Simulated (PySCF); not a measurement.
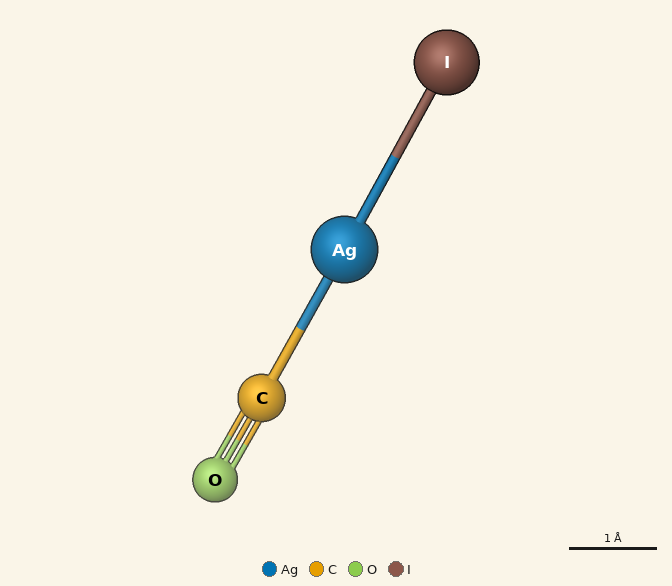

Depth is shown by fading: the farther an atom, the more it takes the colour of the background. Charge 0, singlet. The geometry was computed by an optimisation with PBE0-D3(BJ)/def2-SVP. No frequency run is at hand to confirm it as a minimum. Masses are those of the most abundant isotopes; constants are for the rigid equilibrium geometry.

What kind of rotor is it, and what are its rotational constants in cm⁻¹?

A linear rotor (C∞v) with B = 0.0210 cm⁻¹.

Run time: the PBE0-D3(BJ)/def2-SVP geometry optimisation behind this (4 atoms in its input) took 22 s (wall time) on one thread (processor not recorded).
